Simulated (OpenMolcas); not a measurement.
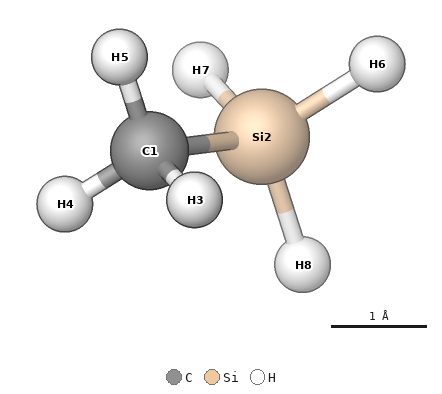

Figure 1. The structure (ball-and-stick view, seen at a tilt; atoms are numbered from 1 in the order of the input). Bond lengths as drawn: C–H 1.09 Å, C–Si 1.87 Å and H–Si 1.49 Å.

## Excited-state calculation, with input and output: CH6Si (part 1 of 2)

- system: CH6Si
- method: CASSCF/ANO-R2, sfX2C (OpenMolcas 26.06)

The geometry comes from this level: PBE0-D4/def2-TZVP.

## Input file
```
* CH6Si CASSCF
>>> EXPORT MOLCAS_PRINT=2

&GATEWAY
 XBAS
 C.ANO-R2
 Si.ANO-R2
 H.ANO-R2
 End of Basis
 ZMAT
 C1
 Si2 1 1.870687
 H3 1 1.092228 2 110.80189
 H4 1 1.092235 3 108.10966 2 121.59509
 H5 1 1.092237 3 108.10933 4 116.80952
 H6 2 1.488108 1 110.7078 3 -59.98094
 H7 2 1.488112 6 108.20723 1 121.48456
 H8 2 1.488111 6 108.20759 7 117.03026
 End of ZMAT
 RICD
 FINITE
 RX2C

&SEWARD

&RASSCF
 FILEORB=$CurrDir/step1.ScfOrb
 SPIN=1
 NACTEL=4 0 0
 INACTIVE=11
 RAS2=5
 CIROOT=3 3 1
 ORBLISTING=Nothing
```

Run on 1 thread of Intel Xeon @ 2.50GHz (Skylake/Cascade Lake), 176 GiB of memory available, shared host.

Launched with:
```bash
export MOLCAS_MEM=1860
pymolcas step2.inp > step2.log
```

## The program's output
```
--- Start Module: gateway ---

                                              &GATEWAY

                       available to each process: 1.9 GB of memory, 1 thread

++    Symmetry information:
      ---------------------

                    Character Table for C1

                             E
                    a        1  x, y, xy, Rz, z, xz, Ry, yz, Rx, I
--

++    Basis set information:
      ----------------------

      Basis set label: C.ANO-R...4S4P2D1F.

      Electronic valence basis set:
      ------------------
      Associated Effective Charge   6.000000 au
      Associated Actual Charge      6.000000 au
      Nuclear Model: Finite nucleus - Gaussian distribution
        Gaussian exponent, Xi/bohr**(-2):  6.80775E+08

      Shell  nPrim  nBasis  Cartesian Spherical Contaminant
         s      12       4        X
         p       7       4        X
         d       3       2                 X
         f       2       1                 X

      Basis set label: SI.ANO-R...5S4P3D1F.

      Electronic valence basis set:
      ------------------
      Associated Effective Charge  14.000000 au
      Associated Actual Charge     14.000000 au
      Nuclear Model: Finite nucleus - Gaussian distribution
        Gaussian exponent, Xi/bohr**(-2):  4.34677E+08

      Shell  nPrim  nBasis  Cartesian Spherical Contaminant
         s      16       5        X
         p      11       4        X
         d       7       3                 X
         f       5       1                 X

      Basis set label: H.ANO-R...3S2P1D.

      Electronic valence basis set:
      ------------------
      Associated Effective Charge   1.000000 au
      Associated Actual Charge      1.000000 au
      Nuclear Model: Finite nucleus - Gaussian distribution
        Gaussian exponent, Xi/bohr**(-2):  2.12482E+09

      Shell  nPrim  nBasis  Cartesian Spherical Contaminant
         s       7       3        X
         p       4       2        X
         d       2       1                 X
--

++    Molecular structure info:
      -------------------------

                    ************************************************
                    **** Cartesian Coordinates / bohr, angstrom ****
                    ************************************************

     Center  Label                x              y              z                     x              y              z
        1      C1               0.000000       0.000000       0.000000              0.000000       0.000000       0.000000
        2      SI2              0.000000       0.000000       3.535086              0.000000       0.000000       1.870687
        3      H3               1.929467       0.000000      -0.733009              1.021030       0.000000      -0.387891
        4      H4              -0.964764       1.670989      -0.732956             -0.510531       0.884249      -0.387864
        5      H5              -0.964759      -1.670990      -0.732972             -0.510529      -0.884250      -0.387872
        6      H6               1.315979      -2.277592       4.529457              0.696386      -1.205250       2.396885
        7      H7              -2.630469      -0.000886       4.529408             -1.391984      -0.000469       2.396860
        8      H8               1.314456       2.278494       4.529422              0.695580       1.205727       2.396867

                    ***************************************
                    *    InterNuclear Distances / bohr    *
                    ***************************************

               1 C1            2 SI2           3 H3            4 H4            5 H5            6 H6
    1 C1       0.000000
    2 SI2      3.535086        0.000000
    3 H3       2.064012        4.683959        0.000000
    4 H4       2.064025        4.683926        3.341972        0.000000
    5 H5       2.064029        4.683939        3.341968        3.341979        0.000000
    6 H6       5.237863        2.812117        5.766917        6.963194        5.767398        0.000000
    7 H7       5.237834        2.812124        6.963192        5.767340        5.766843        4.556077
    8 H8       5.237842        2.812122        5.767404        5.766848        6.963191        4.556086

               7 H7            8 H8
    7 H7       0.000000
    8 H8       4.556095        0.000000

                    *******************************************
                    *    InterNuclear Distances / angstrom    *
                    *******************************************

               1 C1            2 SI2           3 H3            4 H4            5 H5            6 H6
    1 C1       0.000000
    2 SI2      1.870687        0.000000
    3 H3       1.092228        2.478645        0.000000
    4 H4       1.092235        2.478627        1.768496        0.000000
    5 H5       1.092237        2.478634        1.768494        1.768499        0.000000
    6 H6       2.771758        1.488108        3.051721        3.684764        3.051976        0.000000
    7 H7       2.771742        1.488112        3.684763        3.051945        3.051682        2.410972
    8 H8       2.771747        1.488111        3.051979        3.051684        3.684762        2.410977

               7 H7            8 H8
    7 H7       0.000000
    8 H8       2.410981        0.000000

                    **************************************
                    *    Valence Bond Angles / degree    *
                    **************************************
                          Atom centers                 Phi
                      3 H3       1 C1       4 H4       108.11
                      3 H3       1 C1       5 H5       108.11
                      4 H4       1 C1       5 H5       108.11
                      6 H6       2 SI2      7 H7       108.21
                      6 H6       2 SI2      8 H8       108.21
                      7 H7       2 SI2      8 H8       108.21
--

            Nuclear Potential Energy             62.84866565 au

--- Stop Module: gateway /rc=_RC_ALL_IS_WELL_ ---
--- Module gateway spent 1 second ---

--- Start Module: seward ---

                                              &SEWARD

                       available to each process: 1.9 GB of memory, 1 thread

               SEWARD will generate:
                  Multipole Moment integrals up to order  2
                  Kinetic Energy integrals
                  Nuclear Attraction integrals (finite nuclei - Gaussian type)
                  One-Electron Hamiltonian integrals
                  Velocity integrals
                  Relativistic X2C integrals
                  Orbital angular momentum around ( -0.0000   0.0000   2.3983 )
                  Velocity quadrupole around ( -0.0000   0.0000   2.3983 )
                  RI decomposed two-electron repulsion integrals stored Cholesky style
                   - acCD auxiliary basis
                   - CD Threshold:   1.00E-04

                   Integrals are discarded if absolute value <: 1.00E-14
                   Integral cutoff threshold is set to       <: 1.00E-16

            Nuclear Potential Energy             62.84866565 au

      Basis set specifications :
      Symmetry species         a
      Basis functions          156

--- Stop Module: seward /rc=_RC_ALL_IS_WELL_ ---
--- Module seward spent 9 seconds ---

--- Start Module: rasscf ---

                                              &RASSCF

                       available to each process: 1.9 GB of memory, 1 thread

      Header of the ONEINT file:
      --------------------------

      OrdInt status: non-squared

      Cartesian coordinates in angstrom:
      -----------------------------------------------------
      No.  Label        X            Y            Z
      -----------------------------------------------------
       1   C1         0.00000000   0.00000000   0.00000000
       2   SI2        0.00000000   0.00000000   1.87068700
       3   H3         1.02102998   0.00000000  -0.38789145
       4   H4        -0.51053128   0.88424932  -0.38786370
       5   H5        -0.51052863  -0.88424976  -0.38787182
       6   H6         0.69638604  -1.20524990   2.39688524
       7   H7        -1.39198398  -0.00046868   2.39685968
       8   H8         0.69558011   1.20572688   2.39686696
      -----------------------------------------------------
      Nuclear repulsion energy =   62.84866565

++    Wave function specifications:
      -----------------------------

      Number of closed shell electrons          22
      Number of electrons in active shells       4
      Max number of holes in RAS1 space          0
      Max nr of electrons in RAS3 space          0
      Number of inactive orbitals               11
      Number of active orbitals                  5
      Number of secondary orbitals             140
      Spin quantum number                      0.0
      State symmetry                             1
--

++    Orbital specifications:
      -----------------------

      Symmetry species                           1
                                                 a
      Frozen orbitals                            0
      Inactive orbitals                         11
      Active orbitals                            5
      RAS1 orbitals                              0
      RAS2 orbitals                              5
      RAS3 orbitals                              0
      Secondary orbitals                       140
      Deleted orbitals                           0
      Number of basis functions                156
--

++    CI expansion specifications:
      ----------------------------

      Number of CSFs                            50
      Number of spin combinations               55
      Number of determinants                   100
      Number of root(s) required                 3
      Root chosen for geometry opt.              3
      CI roots used                              1     2     3
      weights                                0.333 0.333 0.333
      highest root included in the CI            3
      max. size of the explicit Hamiltonian     50
--

++    Optimization specifications:
      ----------------------------

      RASSCF algorithm: LK RI/DF
      Maximum number of macro iterations       200
      Maximum number of SX iterations          100
      Threshold for RASSCF energy            1.000E-08
      Threshold for max MO rotation          1.000E-01
      Threshold for max BLB element          1.000E-04
      Level shift parameter                  5.000E-01
      Make Quasi-Newton update
--

      The MO-coefficients are taken from the file:
      step1.ScfOrb
      Title: SCF orbitals

      Total molecular charge    0.00

      ************************************************************************************************************************
      *                                            Wave function control section                                             *
      ************************************************************************************************************************

                                         RASSCF iterations: Energy and convergence statistics
                                         ----------------------------------------------------

          iter iter root      energy       change     param      element    value   shift minimum  type update hh:mm:ss
 Nr of preliminary CI iterations:   1
        1   1   36    0  -330.70106867    0.00E+00  -8.09E-02   10  30 1  4.04E-02*  0.29   0.00    SX    NO    0:00:02
        2   1   19    0  -330.71298679   -1.19E-02* -3.74E-02   14  29 1  8.38E-03*  0.28   0.00    SX    NO    0:00:01
        3   1   15    0  -330.71482318   -1.84E-03* -5.15E-02   14  29 1  5.58E-03*  0.29   0.00    SX    NO    0:00:01
        4   1   18    0  -330.71588443   -1.06E-03*  6.77E-02   14  20 1  4.52E-03*  0.29   0.00    SX    NO    0:00:01
        5   1   22    0  -330.71684739   -9.63E-04*  2.18E-01*  14  20 1  3.99E-03*  0.29   2.50    QN   YES    0:00:01
        6   1   29    0  -330.71895125   -2.10E-03*  1.45E-01*  13  46 1 -7.53E-03*  0.29   1.06    QN   YES    0:00:01
        7   1   24    0  -330.71740906    1.54E-03*  9.81E-02   13  46 1 -4.96E-03*  0.29  -0.50    LS   YES    0:00:01
        8   1   20    0  -330.71838186   -9.73E-04*  9.57E-02   13  46 1 -6.68E-03*  0.29   2.50    LS   YES    0:00:01
        9   1   41    0  -330.71956452   -1.18E-03*  1.57E-01*  13  46 1 -8.38E-03*  0.29   2.50    QN   YES    0:00:01
       10   1   20    0  -330.71775381    1.81E-03*  1.06E-01*  13  46 1 -6.05E-03*  0.29  -0.50    LS   YES    0:00:01
       11   1   32    0  -330.71888557   -1.13E-03*  1.04E-01*  13  46 1 -7.63E-03*  0.29   2.50    LS   YES    0:00:01
       12   1   17    0  -330.72030440   -1.42E-03*  1.76E-01*  13  46 1 -9.12E-03*  0.29   2.50    QN   YES    0:00:01
       13   1   27    0  -330.71828944    2.01E-03*  1.16E-01*  13  46 1 -6.48E-03*  0.29  -0.50    LS   YES    0:00:01
       14   1   41    0  -330.71952107   -1.23E-03*  1.11E-01*  13  46 1 -8.22E-03*  0.29   2.50    LS   YES    0:00:01
       15   1   19    0  -330.72098145   -1.46E-03*  1.84E-01*  13  46 1 -9.85E-03*  0.29   2.50    QN   YES    0:00:01
       16   1   18    0  -330.71885953    2.12E-03*  1.16E-01*  13  46 1 -7.13E-03*  0.29  -0.50    LS   YES    0:00:01
       17   1   20    0  -330.72012115   -1.26E-03*  1.09E-01*  13  46 1 -8.83E-03*  0.29   2.50    LS   YES    0:00:01
       18   1   32    0  -330.72148299   -1.36E-03*  2.12E-01*  13  46 1 -1.04E-02*  0.29   2.50    QN   YES    0:00:01
       19   1   18    0  -330.71919166    2.29E-03*  1.23E-01*  13  46 1 -6.87E-03*  0.29  -0.50    LS   YES    0:00:01
       20   1   22    0  -330.72045941   -1.27E-03*  1.10E-01*  13  46 1 -8.89E-03*  0.29   2.50    LS   YES    0:00:01
       21   1   40    0  -330.72168360   -1.22E-03*  2.42E-01*  13  46 1 -1.07E-02*  0.29   2.50    QN   YES    0:00:01
       22   1   18    0  -330.71909548    2.59E-03*  1.29E-01*  13  46 1 -6.59E-03*  0.29  -0.50    LS   YES    0:00:01
       23   1   17    0  -330.72040457   -1.31E-03*  1.11E-01*  13  46 1 -8.71E-03*  0.29   2.50    LS   YES    0:00:01
       24   1   12    0  -330.72159087   -1.19E-03*  2.43E-01*  13  46 1 -1.06E-02*  0.29   2.50    QN   YES    0:00:01
       25   1   21    0  -330.71905144    2.54E-03*  1.29E-01*  13  46 1 -6.27E-03*  0.29  -0.50    LS   YES    0:00:01
       26   1   17    0  -330.72032181   -1.27E-03*  1.10E-01*  13  46 1 -8.45E-03*  0.29   2.50    LS   YES    0:00:01
       27   1   36    0  -330.72146665   -1.14E-03*  2.28E-01*  13  46 1 -1.04E-02*  0.29   2.50    QN   YES    0:00:01
       28   1   18    0  -330.71912963    2.34E-03*  1.22E-01*  13  46 1 -6.29E-03*  0.29  -0.50    LS   YES    0:00:01
       29   1   17    0  -330.72031730   -1.19E-03*  1.05E-01*  13  46 1 -8.37E-03*  0.29   2.50    LS   YES    0:00:01
       30   1   36    0  -330.72139374   -1.08E-03*  2.16E-01*  13  46 1 -1.02E-02*  0.29   2.50    QN   YES    0:00:01
       31   1   18    0  -330.71925635    2.14E-03*  1.16E-01*  13  46 1 -6.24E-03*  0.29  -0.50    LS   YES    0:00:02
       32   1   17    0  -330.72034674   -1.09E-03*  9.98E-02   13  46 1 -8.28E-03*  0.29   2.50    LS   YES    0:00:01
       33   1   36    0  -330.72134111   -9.94E-04* -1.92E-01*  13  46 1 -1.01E-02*  0.29   2.50    QN   YES    0:00:01
       34   1   18    0  -330.71949238    1.85E-03* -1.04E-01*  13  46 1 -6.57E-03*  0.29  -0.50    LS   YES    0:00:01
       35   1   17    0  -330.72043810   -9.46E-04* -8.96E-02   13  46 1 -8.37E-03*  0.29   2.50    LS   YES    0:00:01
       36   1   36    0  -330.72130867   -8.71E-04*  1.62E-01*  13  46 1 -1.01E-02*  0.29   2.50    QN   YES    0:00:01
       37   1   20    0  -330.71994492    1.36E-03*  8.84E-02   13  46 1 -7.05E-03*  0.29  -0.50    LS   YES    0:00:01
       38   1   22    0  -330.72064311   -6.98E-04*  7.64E-02   13  46 1 -8.52E-03*  0.29   2.50    LS   YES    0:00:01
       39   1   28    0  -330.72129707   -6.54E-04* -2.18E-01*  13  46 1 -1.00E-02*  0.29   2.50    QN   YES    0:00:01
       40   1   37    0  -330.72077366    5.23E-04* -2.27E-01*  13  46 1 -8.74E-03*  0.29  -0.50    QN   YES    0:00:01
       41   1   19    0  -330.72135970   -5.86E-04* -8.08E-02   13  46 1 -9.39E-03*  0.29   2.42    SX   YES    0:00:01
       42   1   25    0  -330.72410002   -2.74E-03* -8.00E-02   14  29 1 -4.55E-03*  0.29   2.50    LS   YES    0:00:01
       43   1   11    0  -330.72609829   -2.00E-03* -6.87E-02    8  12 1 -4.75E-03*  0.29   2.21    LS   YES    0:00:01
```

Run time: the OpenMolcas run behind this (8 atoms in its input) needed 2.1 min of wall time on one thread of Intel Xeon Platinum 8259CL (Skylake/Cascade Lake). The machine was shared, so the time is rough.
